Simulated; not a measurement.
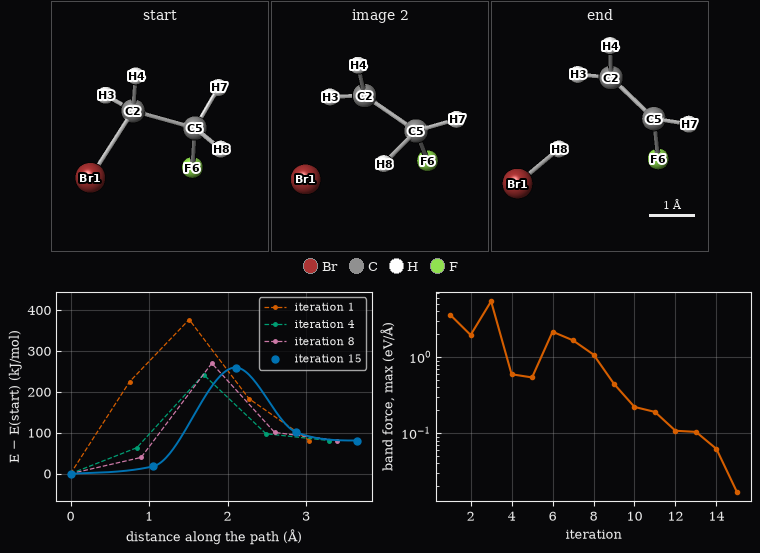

A nudged-elastic-band calculation for C2H4BrF. Images are numbered from 0 (start) to 4 (end). The plot follows the band through its iterations. The picture is a ball-and-stick view, seen at a tilt.

These are results of RKS PBE0-D4/def2-SVP, not measurements. Settings: 3 movable images; climbing image.

How did the profile develop, and is the result final?

Answer. The run is converged, with reservations. The band converged in 15 iterations. The largest component of the band force went from 3.6 to 0.017 eV/Å. The climbing image converged on the top of the path. Its curvatures weren't checked. The largest force component is 0.58 eV/Å at the start and 0.76 eV/Å at the end; unless such forces sit on atoms held in place, that end is no minimum, and the barrier measured from it can be far off. The first iteration put the highest image at 377.2 kJ/mol. Forward barrier 259.7 kJ/mol, backward barrier 178.5 kJ/mol, with image 2 at the top; the reaction energy is +81.2 kJ/mol.

Cost: 79 s on 4 threads of Arm Neoverse V1 (shared host).
